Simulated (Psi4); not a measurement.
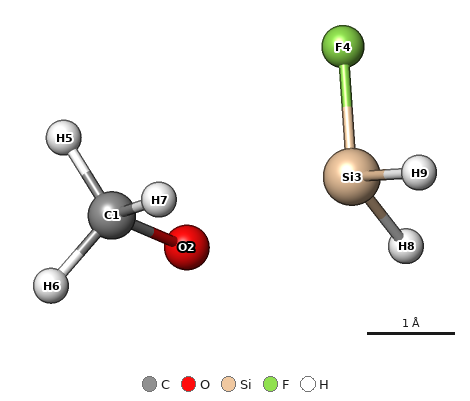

The input geometry (ball-and-stick view, seen at a tilt; atoms are numbered from 1 in the order of the input). Sticks are drawn by distance; a stretched bond gets none, so the picture shows separate pieces.

**CH5FOSi: single-point calculation**

System: CH5FOSi.
Method: HF/3-21G, RHF (Psi4 1.11).

A bond length was changed on purpose from its optimised value.

**Output**
```
Psi4 1.11 release

   => Loading Basis Set <=

    Name: 3-21G
    Role: ORBITAL
    Keyword: BASIS

         ---------------------------------------------------------
                                   SCF
                              RHF Reference
                        1 Threads,   2098 MiB Core
         ---------------------------------------------------------

  ==> Geometry <==

    Molecular point group: c1
    Full point group: C1

    Geometry (in Angstrom), charge = 0, multiplicity = 1:

       Center              X                  Y                   Z               Mass
    ------------   -----------------  -----------------  -----------------  -----------------
         C            0.317440411050     1.242870619433    -1.868351465626    12.000000000000
         O            0.317440411050     1.242870619433    -0.456380465626    15.994914619570
         SI           0.317440411050    -0.481532769826     0.758353843230    27.976926534650
         F           -1.084176098938    -1.243601965811     0.675747545875    18.998403162730
         H           -0.697203390837     1.110046279608    -2.253852467023     1.007825032230
         H            0.700811348013     2.205072306153    -2.210362649838     1.007825032230
         H            0.955371259270     0.448695441059    -2.272811188347     1.007825032230
         H            0.512246845464    -0.025777182412     2.146990084746     1.007825032230
         H            1.336692250609    -1.451725730868     0.289140961654     1.007825032230

  Running in c1 symmetry.

  Rotational constants: A =      0.42196  B =      0.09424  C =      0.08422 [cm^-1]
  Rotational constants: A =  12650.14803  B =   2825.30555  C =   2524.96454 [MHz]
  Nuclear repulsion =  166.625837490586662

  Charge       = 0
  Multiplicity = 1
  Electrons    = 42
  Nalpha       = 21
  Nbeta        = 21

  ==> Algorithm <==

  SCF Algorithm Type is PK.
  DIIS enabled.
  MOM disabled.
  Fractional occupation disabled.
  Guess Type is SAD.
  Energy threshold   = 1.00e-09
  Density threshold  = 1.00e-08
  Integral threshold = 1.00e-12

  ==> Primary Basis <==

  Basis Set: 3-21G
    Blend: 3-21G
    Number of shells: 32
    Number of basis functions: 50
    Number of Cartesian functions: 50
    Spherical Harmonics?: true
    Max angular momentum: 1

  ==> Integral Setup <==

  Using in-core PK algorithm.
   Calculation information:
      Number of atoms:                   9
      Number of AO shells:              32
      Number of primitives:             57
      Number of atomic orbitals:        50
      Number of basis functions:        50

      Integral cutoff                 1.00e-12
      Number of threads:                 1

  Performing in-core PK
  Using 1626900 doubles for integral storage.
  We computed 108716 shell quartets total.
  Whereas there are 139656 unique shell quartets.

  ==> DiskJK: Disk-Based J/K Matrices <==

    J tasked:                  Yes
    K tasked:                  Yes
    wK tasked:                  No
    Memory [MiB]:             1573
    Schwarz Cutoff:          1E-12

  Minimum eigenvalue in the overlap matrix is 3.0793645625E-02.
  Reciprocal condition number of the overlap matrix is 7.9162872781E-03.
    Using symmetric orthogonalization.

  ==> Pre-Iterations <==

  SCF Guess: Superposition of Atomic Densities via on-the-fly atomic UHF (no occupation information).

   -------------------------
    Irrep   Nso     Nmo
   -------------------------
     A         50      50
   -------------------------
    Total      50      50
   -------------------------

  ==> Iterations <==

                        Total Energy        Delta E     RMS |[F,P]|

   @RHF iter SAD:  -499.89892411869585   -4.99899e+02   0.00000e+00
   @RHF iter   1:  -501.22333921860172   -1.32442e+00   8.88885e-03 ADIIS/DIIS
   @RHF iter   2:  -501.28700894638604   -6.36697e-02   6.18281e-03 ADIIS/DIIS
   @RHF iter   3:  -501.31742825536145   -3.04193e-02   7.02405e-04 ADIIS/DIIS
   @RHF iter   4:  -501.31834058798881   -9.12333e-04   3.49313e-04 ADIIS/DIIS
   @RHF iter   5:  -501.31849062561997   -1.50038e-04   7.66159e-05 DIIS
   @RHF iter   6:  -501.31852130390257   -3.06783e-05   2.93965e-05 DIIS
   @RHF iter   7:  -501.31852551032279   -4.20642e-06   9.67279e-06 DIIS
   @RHF iter   8:  -501.31852589441968   -3.84097e-07   2.52310e-06 DIIS
   @RHF iter   9:  -501.31852592426776   -2.98481e-08   6.83992e-07 DIIS
   @RHF iter  10:  -501.31852592673135   -2.46359e-09   1.29495e-07 DIIS
   @RHF iter  11:  -501.31852592680480   -7.34417e-11   3.25966e-08 DIIS
   @RHF iter  12:  -501.31852592681065   -5.85487e-12   1.22173e-08 DIIS
   @RHF iter  13:  -501.31852592681179   -1.13687e-12   4.00380e-09 DIIS
  Energy and wave function converged.

  ==> Post-Iterations <==

    Orbital Energies [Eh]
    ---------------------

    Doubly Occupied:

       1A    -68.417664     2A    -26.154267     3A    -20.423209
       4A    -11.205965     5A     -6.212748     6A     -4.309837
       7A     -4.309584     8A     -4.307336     9A     -1.582275
      10A     -1.274941    11A     -0.893218    12A     -0.770800
      13A     -0.662841    14A     -0.653537    15A     -0.632424
      16A     -0.600930    17A     -0.593874    18A     -0.543635
      19A     -0.509986    20A     -0.405405    21A     -0.404010

    Virtual:

      22A      0.127365    23A      0.164143    24A      0.233108
      25A      0.241280    26A      0.311351    27A      0.355950
      28A      0.364443    29A      0.396380    30A      0.440140
      31A      0.460537    32A      0.527033    33A      0.603581
      34A      0.980723    35A      0.982834    36A      1.036198
      37A      1.281616    38A      1.304827    39A      1.324218
      40A      1.324675    41A      1.348642    42A      1.888519
      43A      1.935865    44A      1.976200    45A      2.136614
      46A      2.298691    47A      2.327017    48A      2.428708
      49A      3.287713    50A      3.716691

    Final Occupation by Irrep:
              A
    DOCC [    21 ]
    NA   [    21 ]
    NB   [    21 ]

  @RHF Final Energy:  -501.31852592681179

   => Energetics <=

    Nuclear Repulsion Energy =            166.6258374905866617
    One-Electron Energy =               -1026.1517578732339189
    Two-Electron Energy =                 358.2073944558354128
    Total Energy =                       -501.3185259268117875

Computation Completed

Properties will be evaluated at   0.000000,   0.000000,   0.000000 [a0]

Properties computed using the SCF density matrix

 Multipole Moments:

 ------------------------------------------------------------------------------------
     Multipole            Electronic (a.u.)      Nuclear  (a.u.)        Total (a.u.)
 ------------------------------------------------------------------------------------

 L = 1.  Multiply by 2.5417464519 to convert [e a0] to [Debye]
 Dipole X            :         -3.0222874            3.6635458            0.6412584
 Dipole Y            :         -3.7973986            3.3119781           -0.4854206
 Dipole Z            :          4.6659452           -4.6550872            0.0108580
 Magnitude           :                                                    0.8043403

 ------------------------------------------------------------------------------------

	total time  =          0 seconds =       0.00 minutes

Properties will be evaluated at   0.000000,   0.000000,   0.000000 [a0]
OEProp: No title given, name of density matrix used for the following properties is 'SCF density'

 Multipole Moments:

 ------------------------------------------------------------------------------------
     Multipole            Electronic (a.u.)      Nuclear  (a.u.)        Total (a.u.)
 ------------------------------------------------------------------------------------

 L = 1.  Multiply by 2.5417464519 to convert [e a0] to [Debye]
 Dipole X            :         -3.0222874            3.6635458            0.6412584
 Dipole Y            :         -3.7973986            3.3119781           -0.4854206
 Dipole Z            :          4.6659452           -4.6550872            0.0108580
 Magnitude           :                                                    0.8043403

 L = 2.  Multiply by 1.3450342976 to convert [e a0^2] to [Debye ang]
 Quadrupole XX       :        -86.7197845           61.9207010          -24.7990835
 Quadrupole XY       :        -54.7873326           52.7247400           -2.0625926
 Quadrupole XZ       :         31.6308771          -30.7243525            0.9065246
 Quadrupole YY       :       -195.0702769          168.5377456          -26.5325313
 Quadrupole YZ       :        141.9382364         -142.9030747           -0.9648383
 Quadrupole ZZ       :       -215.4216467          194.9665777          -20.4550690
 Traceless XX        :         79.0174515          -79.8876404           -0.8701889
 Traceless YY        :        -29.3330409           26.7294041           -2.6036367
 Traceless ZZ        :        -49.6844107           53.1582363            3.4738256

 ------------------------------------------------------------------------------------
  Mulliken Charges: (a.u.)
   Center  Symbol    Alpha    Beta     Spin     Total
       1     C     3.10935  3.10935  0.00000 -0.21870
       2     O     4.36917  4.36917  0.00000 -0.73833
       3    SI     6.29249  6.29249  0.00000  1.41501
       4     F     4.75839  4.75839  0.00000 -0.51678
       5     H     0.41345  0.41345  0.00000  0.17310
       6     H     0.40065  0.40065  0.00000  0.19870
       7     H     0.42507  0.42507  0.00000  0.14986
       8     H     0.61206  0.61206  0.00000 -0.22412
       9     H     0.61937  0.61937  0.00000 -0.23874

   Total alpha = 21.00000, Total beta = 21.00000, Total charge =  0.00000

  Mayer Bond Indices:

  Irrep: 1 Size: 9 x 9

                 1                   2                   3                   4                   5

    1     0.00000000000000     0.87402472464108     0.01780118714457    -0.00068319736639     0.90469507399608
    2     0.87402472464108     0.00000000000000     0.77227167482147     0.02816888771284     0.01382648656879
    3     0.01780118714457     0.77227167482147     0.00000000000000     0.74996582142718     0.00106381443832
    4    -0.00068319736639     0.02816888771284     0.74996582142718     0.00000000000000     0.00003377004826
    5     0.90469507399608     0.01382648656879     0.00106381443832     0.00003377004826     0.00000000000000
    6     0.90734662104946     0.00018135909880     0.01312319568752     0.00067046098497    -0.00512316243946
    7     0.91002654711460     0.01308216098635    -0.00105236521457    -0.00026022604680    -0.00250668088294
    8     0.00328422891723     0.01287135909330     0.86059389986345     0.02515508574992     0.00009655302614
    9     0.00018586792530     0.03001115944964     0.83280846458281     0.02335846499401     0.00012811054890

                 6                   7                   8                   9

    1     0.90734662104946     0.91002654711460     0.00328422891723     0.00018586792530
    2     0.00018135909880     0.01308216098635     0.01287135909330     0.03001115944964
    3     0.01312319568752    -0.00105236521457     0.86059389986345     0.83280846458281
    4     0.00067046098497    -0.00026022604680     0.02515508574992     0.02335846499401
    5    -0.00512316243946    -0.00250668088294     0.00009655302614     0.00012811054890
    6     0.00000000000000    -0.00582740464753     0.00083125902230     0.00026810890560
    7    -0.00582740464753     0.00000000000000     0.00009373135893     0.00250698861616
    8     0.00083125902230     0.00009373135893     0.00000000000000     0.02205611874233
    9     0.00026810890560     0.00250698861616     0.02205611874233     0.00000000000000

  Atomic Valences:

 #  #
 Irrep: 1
      1:    3.616681053421928
      2:    1.744437812372259
      3:    3.246575692750758
      4:    0.826409067503984
      5:    0.912213965304090
      6:    0.911470437661657
      7:    0.916062751284191
      8:    0.924982235773596
      9:    0.911323283764749

    Psi4 run time: 0:00:00.84
```

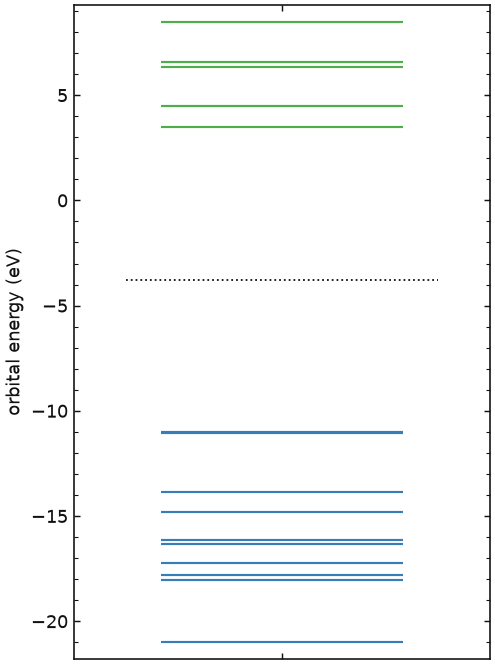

Orbital energies near the frontier; the dotted line parts filled from empty levels, and levels within 0.02 eV of each other stand side by side. Highest filled −10.99 eV, lowest empty 3.47 eV, 14.46 eV apart.

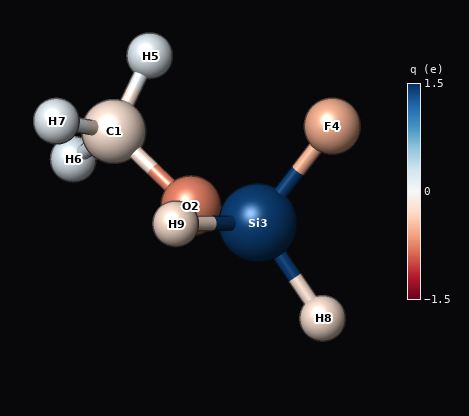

Mulliken charges, as the colour of each atom (ball-and-stick view, seen at a tilt; atoms are numbered from 1 in the order of the input; Mulliken charges depend strongly on the basis). By element: C −0.22, O −0.74, Si +1.42, F −0.52 and H −0.24 to +0.20 e.

This output came from the following input.

**Input (calc.inp)**
```
memory 2200 MB

molecule geom {
  C
  O 1 1.411971
  Si 2 2.1093 1 125.1623
  F 3 1.59753 2 111.11275 1 -70.13521
  H 1 1.093506 2 110.64255 3 82.54197
  H 1 1.090769 5 108.82825 2 -118.84614
  H 1 1.096019 6 108.59726 5 118.27041
  H 3 1.47444 4 108.18408 2 116.98007
  H 3 1.483344 8 114.16085 4 -117.64722
  symmetry c1
}

set globals {
  basis         3-21G
  puream        true
  e_convergence 1e-09
  d_convergence 1e-08
  scf_type      pk
}

energy_value, wavefunction = energy("hf", return_wfn=True)
oeprop(wavefunction, "QUADRUPOLE", "MAYER_INDICES", "MULLIKEN_CHARGES")
```

Launched with:
```bash
psi4 calc.inp calc.out -n 1
```

**Results in brief**

- outcome: converged
- total energy: −501.318526 hartree
- basis functions: 50
- HOMO: −10.99 eV
- LUMO: 3.47 eV
- dipole moment: 2.04 D
- hardware: 1 thread of Intel Xeon @ 2.90GHz (Ice Lake), 32 GiB of memory available, shared host
- wall time: 2 s
- peak memory: 0.19 GiB
